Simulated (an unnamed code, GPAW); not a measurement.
# How NaTaO2 (model structure) absorbs and reflects light, part 2 of 3

Aim: the dielectric function of NaTaO2 (model structure), and the optical constants that follow from it. The structure is a model built here, which may or may not match a known phase. It was built so: All Li replaced by Na and V replaced by Ta in the R-3m structure of LiVO2. The cell is first relaxed with the unnamed code.

GPAW 26.7.0; DFT, revPBE, plane-wave PAW (GPAW data sets), scalar-relativistic, RPA, optical limit.

So far: The starting structure; Relaxation.

### 3. Ground state

The self-consistent density comes first; it also tells whether there is a gap, which decides the occupations and the need for a Drude term.

This step: DFT, revPBE, plane-wave PAW (GPAW data sets), scalar-relativistic, ground state (GPAW 26.7.0).

Contents of gs.py:

```python
from ase import Atoms
from ase.dft.bandgap import bandgap
from gpaw import GPAW, PW, FermiDirac

atoms = Atoms(['Ta', 'Na', 'O', 'O'],
              cell=[[1.476067874886, 0.852208183010, 6.056691099000],
                    [-1.476067874886, 0.852208183010, 6.056691099000],
                    [0.000000000000, -1.704416371713, 6.056691098199]],
              scaled_positions=[[0.500000000000, 0.500000000000, 0.500000000000],
                                [0.000000000000, 0.000000000000, 0.000000000000],
                                [0.756892086400, 0.756892086400, 0.756892086400],
                                [0.243107913600, 0.243107913600, 0.243107913600]],
              pbc=[True, True, True])
atoms.calc = GPAW(mode=PW(450), xc='revPBE', kpts={'size': (9, 9, 9), 'gamma': True},
                  occupations=FermiDirac(0.05), maxiter=150, txt='gs.txt')
print('energy (eV)', atoms.get_potential_energy())
print('Fermi level (eV)', atoms.calc.get_fermi_level())
print('valence electrons', atoms.calc.get_number_of_electrons())
print('gap (eV)', bandgap(atoms.calc, output=None)[0])
print('direct gap (eV)', bandgap(atoms.calc, direct=True, output=None)[0])
atoms.calc.write('gs.gpw')
```

Launch:

```bash
OMP_NUM_THREADS=1 python gs.py
```

Numbers of over 12 decimals in the logs are rounded to 6 here.

Output:

```text
__  _  _
 | _ |_)|_||  |
 |__||  | ||/\| - 26.7.0

Versions:
  Python: 3.12.14
  ASE:    3.29.0
  Numpy:  2.5.5
  Scipy:  1.18.1
  Libxc:  7.0.0

Input parameters:
  mode=PW(ecut=450.000000),
  kpts=MonkhorstPack(size=(9, 9, 9), gamma=True),
  maxiter=150,
  occupations=Occupations(name='fermi-dirac', width=0.05, fixmagmom=False),
  xc=XC(name='revPBE')

Diagonalizing LCAO Hamiltonian
Converting LCAO to pw mode

       O

       Ta

       O

       Na

Atoms  # Å, Bohr magnetons
|   | symbol |         x |         y |         z |    initial magnetic moments |
| 0 |     Ta |  0.000000 | -0.000000 |  9.085037 | ( 0.0000,  0.0000,  0.0000) |
| 1 |     Na |  0.000000 |  0.000000 |  0.000000 | ( 0.0000,  0.0000,  0.0000) |
| 2 |      O |  0.000000 | -0.000000 | 13.752785 | ( 0.0000,  0.0000,  0.0000) |
| 3 |      O | -0.000000 | -0.000000 |  4.417289 | ( 0.0000,  0.0000,  0.0000) |

Unit cell  # Å
| periodic |         x |         y |        z |  lengths |    angles |
|      yes |  1.476068 |  0.852208 | 6.056691 | 6.291943 | 27.135681 |
|      yes | -1.476068 |  0.852208 | 6.056691 | 6.291943 | 27.135681 |
|      yes |  0.000000 | -1.704416 | 6.056691 | 6.291943 | 27.135681 |

Number of symmetries: 12
Symmetry operations  # r_c * U_cc + t_c -> r_c
|    | kind |            matrix            |
|  0 |  E   |  1, 0, 0,  0, 1, 0,  0, 0, 1 |
|  1 |  σ   |  1, 0, 0,  0, 0, 1,  0, 1, 0 |
|  2 |  σ   |  0, 1, 0,  1, 0, 0,  0, 0, 1 |
|  3 |  C3  |  0, 1, 0,  0, 0, 1,  1, 0, 0 |
|  4 |  C3  |  0, 0, 1,  1, 0, 0,  0, 1, 0 |
|  5 |  σ   |  0, 0, 1,  0, 1, 0,  1, 0, 0 |
|  6 |  C2  |  0, 0,-1,  0,-1, 0, -1, 0, 0 |
|  7 |  S6  |  0, 0,-1, -1, 0, 0,  0,-1, 0 |
|  8 |  S6  |  0,-1, 0,  0, 0,-1, -1, 0, 0 |
|  9 |  C2  |  0,-1, 0, -1, 0, 0,  0, 0,-1 |
| 10 |  C2  | -1, 0, 0,  0, 0,-1,  0,-1, 0 |
| 11 |  i   | -1, 0, 0,  0,-1, 0,  0, 0,-1 |

BZ-sampling:
  Number of BZ points: 729
  Number of IBZ points: 85

  Monkhorst-Pack size: [9, 9, 9]
  Monkhorst-Pack shift: [0, 0, 0]

K-points  # in reciprocal-cell coordinates
|     |                                coordinates |     weight |
|   0 | (  0.00000000,   0.00000000,   0.00000000) | 0.00137174 |
|   1 | (  0.11111111,   0.00000000,  -0.11111111) | 0.00823045 |
|   2 | (  0.11111111,   0.00000000,   0.00000000) | 0.00823045 |
|   3 | (  0.11111111,   0.11111111,  -0.11111111) | 0.00823045 |
|   4 | (  0.11111111,   0.11111111,   0.00000000) | 0.00823045 |
|   5 | (  0.11111111,   0.11111111,   0.11111111) | 0.00274348 |
|   6 | (  0.22222222,  -0.11111111,  -0.11111111) | 0.00823045 |
|   7 | (  0.22222222,   0.00000000,  -0.22222222) | 0.00823045 |
|   8 | (  0.22222222,   0.00000000,  -0.11111111) | 0.01646091 |
|   9 | (  0.22222222,   0.00000000,   0.00000000) | 0.00823045 |
| ... |                                            |            |
|  84 | (  0.44444444,   0.44444444,   0.44444444) | 0.00274348 |

Plane wave coefficients: 1000
Cutoff: 450.000000 eV

Spin-components: 1 (collinear spins)
Bands:           24
Projectors:      21
Spin-degeneracy: 2
Datatype:        complex128

Parallelization:
  kpt:    1
  domain: 1
  band:   1

Density:
  Valence electrons: 32.0
  Components: 1
  Grid points: [32 32 32]
  Charge: 0.0  # |e|

Potential:
  Grid points: [32 32 32]

species:
  Ta:
    name:    Tantalum
    id:
    Z:       73.0
    valence: 13
    core:    60
    charge:  0.0  # [|e|]
    compensation charges:
      type: gauss
      rc: 0.42  # [Å]
      lmax: 2
    cutoffs:
      filter: 2.36  # [Å]
      core: 3.45  # [Å]
    projectors
    | kind |    occ | energy [eV] | rcut [Å] |
    |   5s |  2.000 |     -72.760 |    1.365 |
    |   6s |  2.000 |      -5.377 |    1.365 |
    |   5p |  6.000 |     -39.398 |    1.349 |
    |   6p |  0.000 |      -1.371 |    1.349 |
    |   5d |  3.000 |      -3.553 |    1.307 |
    |    d |        |      23.658 |    1.307 |

    Using partial waves for Ta as LCAO basis

  Na:
    name:    Sodium
    id:
    Z:       11.0
    valence: 7
    core:    4
    charge:  0.0  # [|e|]
    compensation charges:
      type: gauss
      rc: 0.37  # [Å]
      lmax: 2
    cutoffs:
      filter: 2.17  # [Å]
      core: 2.59  # [Å]
    projectors
    | kind |    occ | energy [eV] | rcut [Å] |
    |   3s |  1.000 |      -2.712 |    1.201 |
    |   2p |  6.000 |     -28.657 |    1.217 |
    |   3p |  0.000 |      -0.765 |    1.217 |
    |    s |        |      24.499 |    1.201 |
    |    d |        |       0.000 |    1.238 |

    Using partial waves for Na as LCAO basis

  O:
    name:    Oxygen
    id:
    Z:       8.0
    valence: 6
    core:    2
    charge:  0.0  # [|e|]
    compensation charges:
      type: gauss
      rc: 0.21  # [Å]
      lmax: 2
    cutoffs:
      filter: 1.17  # [Å]
      core: 0.83  # [Å]
    projectors
    | kind |    occ | energy [eV] | rcut [Å] |
    |   2s |  2.000 |     -23.998 |    0.688 |
    |   2p |  4.000 |      -8.969 |    0.598 |
    |    s |        |       3.214 |    0.688 |
    |    p |        |      18.243 |    0.598 |
    |    d |        |       0.000 |    0.619 |

    Using partial waves for O as LCAO basis

Reference energy: -432687.339086  # eV

eigensolver:
  PPCG
  Converge bands: occupied
  niter=2

density mixing:
  MSR1-Mixer
  Pratt-step length: 0.05
  Maximum mixing coefficient: 0.75
  Old densities: 10
  SVD Regularization: 0.005
  Good broyden scale: 1.0
  Trust region scale: 1.0
  Backstep threshold: 4.0
  History deletion threshold: 6.0
  Fourier metric: weight=20.0, sigma=0.015

occupation numbers:
  Fermi-Dirac:
    width: 0.0500  # eV

poisson solver:
  ecut: 3600.000000  # eV

xc functional:
  name: revPBE with 2 nearest neighbor stencil

convergence criteria:
- Maximum [total energy] change in last 3 cyles: 0.0005 eV / valence electron
- Maximum integral of absolute [dens]ity change: 0.0001 electrons / valence electron
- Maximum integral of absolute [eigenst]ate change: 4e-08 eV^2 / valence electron
maximum number of iterations: 150

SCF iterations
|iter     |      energy | eigst |  dens |
|iter:   1||  -28.747916 | -0.07 |       |
|iter:   2||  -27.980679 | -1.99 | -1.00 |
|iter:   3||  -26.374088 | -0.94 | -1.06 |
|iter:   4||  -26.353194 | -2.35 | -1.58 |
|iter:   5||  -26.361222 | -2.77 | -1.78 |
|iter:   6||  -26.362513c| -3.76 | -2.33 |
|iter:   7||  -26.362786c| -4.96 | -2.98 |
|iter:   8||  -26.362816c| -6.49 | -3.59 |
|iter:   9||  -26.362821c| -6.96 | -4.06c|
|iter:  10||  -26.362821c| -8.32c| -4.92c|

Converged in 10 steps
Energy contributions relative to reference atoms: (reference = -432687.339086)

Energy contributions:
  Kinetic:          16.312015
  Coulomb:         -16.069421
  Zero:             -0.247014
  External:          0.000000
  Xc:              -26.354489
  Entropy:          -0.007826
  Spinorbit:         0.000000
  ----------------------------
  Free energy:     -26.366734
  Extrapolated:    -26.362821

dipole moment: (-0.000000, 0.000000, -16.828403)  # |e|*Ang

Fermi level: 8.882
Eigenvalues  # (at kpt = [0.000, 0.000, 0.000])
| band index |      eig [eV] | occ [0-2] |
|          0 |       -60.032 |     2.000 |
|        ... |               |           |
|          8 |       -10.550 |     2.000 |
|          9 |         0.614 |     2.000 |
|         10 |         3.669 |     2.000 |
|         11 |         3.669 |     2.000 |
|         12 |         4.291 |     2.000 |
|         13 |         5.415 |     2.000 |
|         14 |         5.415 |     2.000 |
|         15 |         7.958 |     2.000 |
|         16 |         9.529 |     0.000 |
|         17 |         9.529 |     0.000 |
|         18 |        10.584 |     0.000 |
|         19 |        12.926 |     0.000 |
|         20 |        12.926 |     0.000 |
|         21 |        14.820 |     0.000 |
|         22 |        15.211 |     0.000 |
|         23 |        21.241 |     0.000 |

No gap
No difference between direct/indirect transitions

--- standard output ---
energy (eV) -26.362821
Fermi level (eV) 8.882013
valence electrons 32.0
gap (eV) 0.0
direct gap (eV) 0.0
```

Hardware: 1 thread of Arm Neoverse V2, shared host.

Read-outs, printed or worked out from the files:

```
energy       : -26.36 eV
Fermi energy : 8.882 eV
electrons    : 32
```

There are states at the Fermi level within the smearing, so the occupations stay smeared and the carriers get a Drude term.

### 4. Bands for the response

At the fixed density, many empty bands are solved on the mesh of the response, since the spectrum sums over them.

This step: DFT, revPBE, plane-wave PAW (GPAW data sets), scalar-relativistic, bands at fixed density (GPAW 26.7.0).

Contents of nscf.py:

```python
from ase.dft.bandgap import bandgap
from gpaw import GPAW, FermiDirac

calc = GPAW('gs.gpw').fixed_density(kpts={'size': (12, 12, 12), 'gamma': True}, nbands=46, convergence={'bands': 40},
                                    occupations=FermiDirac(0.05), txt='nscf.txt')
print('gap (eV)', bandgap(calc, output=None)[0])
print('direct gap (eV)', bandgap(calc, direct=True, output=None)[0])
print('top band over the Fermi level (eV)', min(calc.get_eigenvalues(kpt=k)[39] for k in range(len(calc.get_ibz_k_points()))) - calc.get_fermi_level())
calc.write('full.gpw', mode='all')
```

Launch:

```bash
OMP_NUM_THREADS=1 python nscf.py
```

Output:

```text
Diagonalizing LCAO Hamiltonian
Converting LCAO to pw mode
convergence criteria:
- Maximum integral of absolute [eigenst]ate change: 4e-08 eV^2 / valence electron
maximum number of iterations: 150

SCF iterations
|iter     |      energy | eigst |  dens |
|iter:   1||             | +3.07 |       |
|iter:   2||             | +1.77 |       |
|iter:   3||             | +0.78 |       |
|iter:   4||             | -0.32 |       |
|iter:   5||             | -1.28 |       |
|iter:   6||             | -2.39 |       |
|iter:   7||             | -3.31 |       |
|iter:   8||             | -4.41 |       |
|iter:   9||             | -5.32 |       |
|iter:  10||             | -6.39 |       |
|iter:  11||             | -7.17 |       |
|iter:  12||             | -7.80c|       |
SCF steps: 12
  __  _  _
 | _ |_)|_||  |
 |__||  | ||/\| - 26.7.0

Versions:
  Python: 3.12.14
  ASE:    3.29.0
  Numpy:  2.5.5
  Scipy:  1.18.1
  Libxc:  7.0.0

Input parameters:
  mode=PW(ecut=450.000000),
  convergence={'bands': 40},
  gpts=array([32, 32, 32]),
  kpts=MonkhorstPack(size=(12, 12, 12), gamma=True),
  maxiter=150,
  nbands=46,
  occupations=Occupations(name='fermi-dirac', width=0.05, fixmagmom=False),
  parallel={},
  xc=XC(name='revPBE')

--- standard output ---
gap (eV) 0.0
direct gap (eV) 0.0
top band over the Fermi level (eV) 27.347995
```

### 5. Dielectric function, RPA

Transitions between filled and empty bands, summed over the zone, give the optical response, so mesh, band count and broadening shape it.

The induced potential is part of this response.

This step: DFT, revPBE, plane-wave PAW (GPAW data sets), scalar-relativistic, RPA, optical limit (GPAW 26.7.0).

Contents of df.py:

```python
from gpaw.response.df import DielectricFunction

df = DielectricFunction('full.gpw', frequencies={'type': 'nonlinear', 'domega0': 0.03, 'omega2': 8},
                        ecut=30,
                        eta=0.1,
                        nbands=40,
                        rate=0.2,
                        txt='df.txt')
for direction in ['x', 'z']:
    df.get_dielectric_function(xc='RPA', direction=direction, filename=f'df_{direction}.csv')
```

Launch:

```bash
OMP_NUM_THREADS=1 python df.py
```

Output:

```text
Using integrator: PointIntegrator
NonLinearFrequencyDescriptor(from 0.000 to 100.485 eV, 541 points)
Nonperiodic BCs:  [False False False]
Using integrator: PointIntegrator
NonLinearFrequencyDescriptor(from 0.000 to 100.485 eV, 541 points)
Nonperiodic BCs:  [False False False]
Using integrator: PointIntegrator

Calculating chi0 body with:
    Ground state adapter containing:
    Number of spins: 1
    Number of kpoints: 1728
    Number of irreducible kpoints: 189
    Number of completely occupied states: 15
    Number of partially occupied states: 18

    Linear response parametrization:
    q_c: [0.0, 0.0, 0.0]
    Number of frequency points: 541
    Planewave cutoff: 30.0
    Number of bands: 40
    Number of planewaves: 17
    Broadening (eta): 0.1

Integrating chi0 body.

Symmetries of q_c:
    Direct symmetries (Uq -> q): 12
    Indirect symmetries (TUq -> q): 0
In total 12 allowed symmetries.

189 groups of equivalent kpoints. 89.0625% reduction.

Integral kind: spectral function

Calculating chi0 optical extensions with:
    Ground state adapter containing:
    Number of spins: 1
    Number of kpoints: 1728
    Number of irreducible kpoints: 189
    Number of completely occupied states: 15
    Number of partially occupied states: 18

    Linear response parametrization:
    Number of frequency points: 541
    Planewave cutoff: 30.0
    Number of bands: 40
    Number of planewaves: 17
    Broadening (eta): 0.1
Integrating chi0 head and wings.

Symmetries of q_c:
    Direct symmetries (Uq -> q): 12
    Indirect symmetries (TUq -> q): 0
In total 12 allowed symmetries.

189 groups of equivalent kpoints. 89.0625% reduction.

Integral kind: spectral function wings

Calculating drude chi0 with:
    Number of frequency points:541
    Plasma frequency decay rate: 0.2 eV

    Ground state adapter containing:
    Number of spins: 1
    Number of kpoints: 1728
    Number of irreducible kpoints: 189
    Number of completely occupied states: 15
    Number of partially occupied states: 18

Symmetries of q_c:
    Direct symmetries (Uq -> q): 12
    Indirect symmetries (TUq -> q): 0
In total 12 allowed symmetries.

189 groups of equivalent kpoints. 89.0625% reduction.

Integral kind: intraband
Plasma frequency:
[[6.46+0.j 0.  -0.j 0.  -0.j]
 [0.  -0.j 6.46+0.j 0.  +0.j]
 [0.  -0.j 0.  +0.j 0.74-0.j]]
```

The Im ε has structure finer than the step of the table below, so its rows give means over 1 eV, whole bins alone (the curve runs from 0.619 to 27.3 eV). Peaks (eV: height): E ∥ x 4.1: 2.61, 6.4: 3.75, 8.3: 5.90, 8.6: 5.89, 9.2: 5.85, 9.7: 6.12, 16.3: 1.85; E ∥ z 3.0: 1.52, 7.8: 1.64, 10.2: 3.81, 12.3: 3.28, 13.5: 2.62, 17.9: 1.67, 22.7: 1.38.

Sum at mesh points, not converged in k. The Im ε by photon energy; means over each step:

| photon energy (eV) | E ∥ x | E ∥ z |
| --- | --- | --- |
| 2 | 4.12 | 0.293 |
| 3 | 1.59 | 0.981 |
| 4 | 1.74 | 0.602 |
| 5 | 1.61 | 0.650 |
| 6 | 2.43 | 0.613 |
| 7 | 4.13 | 1.16 |
| 8 | 5.43 | 1.39 |
| 9 | 5.40 | 2.33 |
| 10 | 4.02 | 3.46 |
| 11 | 1.56 | 3.13 |
| 12 | 1.10 | 2.92 |
| 13 | 1.19 | 2.38 |
| 14 | 1.44 | 2.16 |
| 15 | 1.18 | 1.35 |
| 16 | 1.51 | 1.34 |
| 17 | 1.49 | 1.53 |
| 18 | 1.25 | 1.43 |
| 19 | 0.966 | 1.04 |
| 20 | 0.756 | 0.742 |
| 21 | 0.793 | 0.897 |
| 22 | 1.02 | 1.08 |
| 23 | 0.983 | 1.25 |
| 24 | 0.633 | 0.997 |
| 25 | 0.531 | 1.02 |
| 26 | 0.575 | 0.763 |

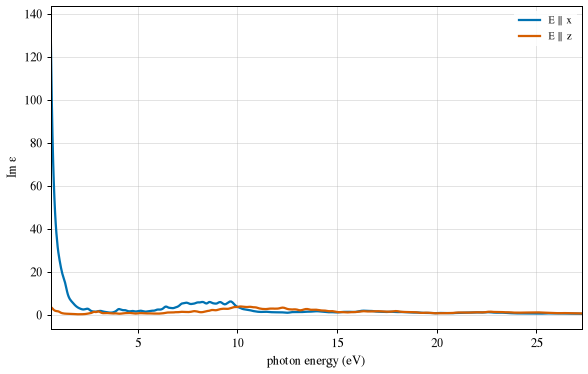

Im ε, plotted against photon energy.

Values under 1 per cm are given as 1; sum at mesh points, not converged in k. The absorption coefficient by photon energy:

| photon energy (eV) | E ∥ x (1/cm) | E ∥ z (1/cm) |
| --- | --- | --- |
| 2 | 7.2e5 | 10948 |
| 4 | 3.2e5 | 55807 |
| 6 | 3.7e5 | 77946 |
| 8 | 1.1e6 | 3.1e5 |
| 10 | 1.9e6 | 9.2e5 |
| 12 | 9.7e5 | 1.1e6 |
| 14 | 1.1e6 | 1.4e6 |
| 16 | 1.0e6 | 8.8e5 |
| 18 | 1.3e6 | 1.4e6 |
| 20 | 9.2e5 | 7.3e5 |
| 22 | 1.3e6 | 1.1e6 |
| 24 | 1.1e6 | 1.3e6 |
| 26 | 1.0e6 | 1.2e6 |

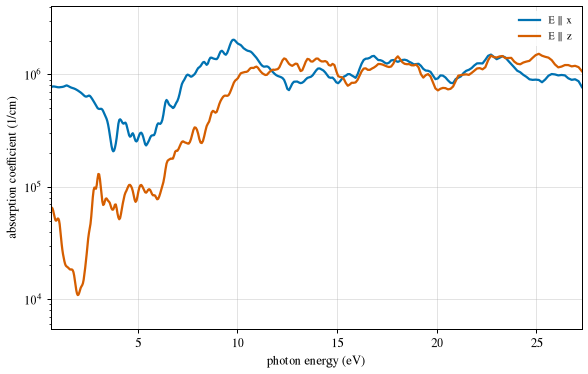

Absorption coefficient, plotted against photon energy.

(Part 2 of 3 ends here.)

[Machine, clock and banner lines and Python warnings are left out of the logs.]

[Logs are printed without paths, hosts, clocks, repeated set-up lines and the standing remarks that a program may print on its own settings, such as how far it seeks lower states.]

[Hosts, paths, dates, database ids (printed as entryN), source tags and the programs' standing remarks are cut or masked in the printed files.]
